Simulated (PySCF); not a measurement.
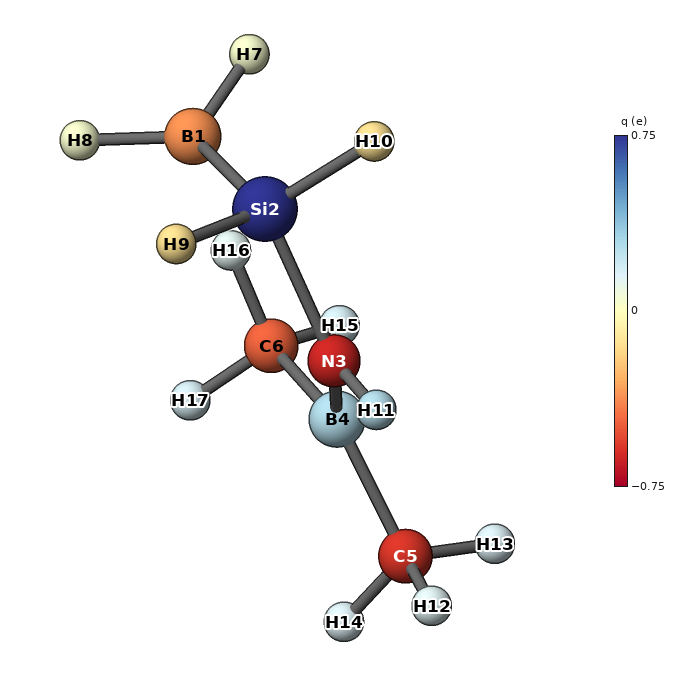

Atoms are coloured by their IAO charges. Computed geometry: GFN2-xTB optimisation. No frequency run is at hand to confirm it as a minimum. Method: PBE0/pcSseg-1, gas phase (PySCF 2.14.0).

Question: Which atom carries the highest charge (most positive or least negative)?

Answer: Si2 (0.75 e).

Question: And the lowest?

Answer: N3 (−0.62 e).

List the IAO charges.

```csv
atom,value (e)
B1,−0.36
Si2,0.75
N3,−0.62
B4,0.27
C5,−0.57
C6,−0.46
H7,0.04
H8,0.04
H9,−0.14
H10,−0.14
H11,0.27
H12,0.14
H13,0.16
H14,0.15
H15,0.17
H16,0.13
H17,0.17
```

The geometry is semi-empirical. Around B, Si such bond lengths and angles can be off by a tenth of an ångström or more and by several degrees, and values that hang on the shape move with them.

The PBE0/pcSseg-1 NMR shielding run behind this (17 atoms in its input) took 51 s on one thread of Arm Neoverse N1, with a peak memory of 0.75 GiB. The host was shared with other jobs, which can slow a run.
